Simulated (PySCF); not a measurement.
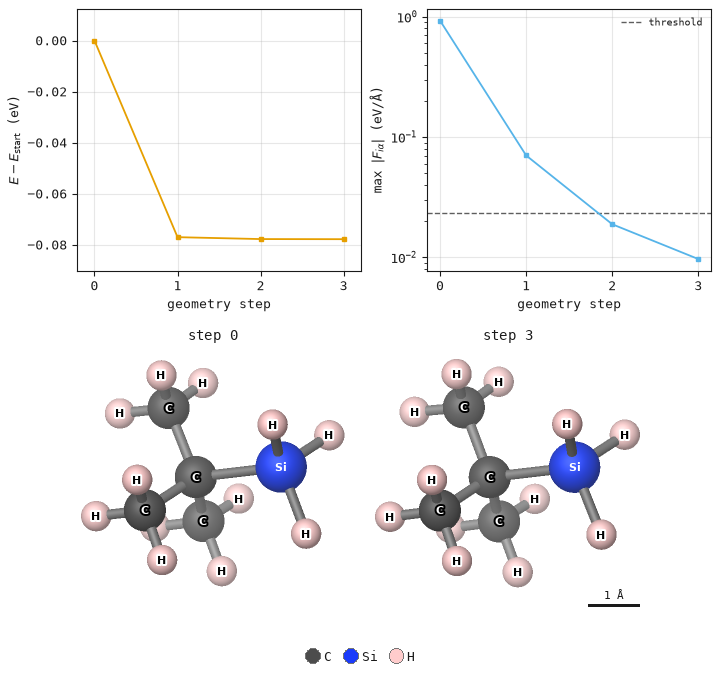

First and last geometry of a relaxation of C$_{4}$H$_{12}$Si, with the history of the run. The picture is a ball-and-stick view, seen at a tilt.

The start comes from GFN2-xTB.

Method: PySCF 2.14.0, density-fitted response routines, PBE0-D3(BJ)/def2-SVP geometry optimisation, gas phase. 

Question: Did the run converge, and what did it change?

Answer: It converged. The largest moves after the best rigid fit, 0.035 Å, are those of Si and H atoms. Largest moves by element: Si 0.035 Å, H 0.035 Å, C 0.024 Å. Near-neighbour distances that change, for instance: H–Si 1.464 → 1.497 Å, C–H 1.088 → 1.102 Å, C–Si 1.917 → 1.905 Å. Over 3 geometry steps the energy falls by 0.078 eV. The largest force component goes from 0.93 to 0.0097 eV/Å. The run took roughly 30 core-seconds on a shared host.
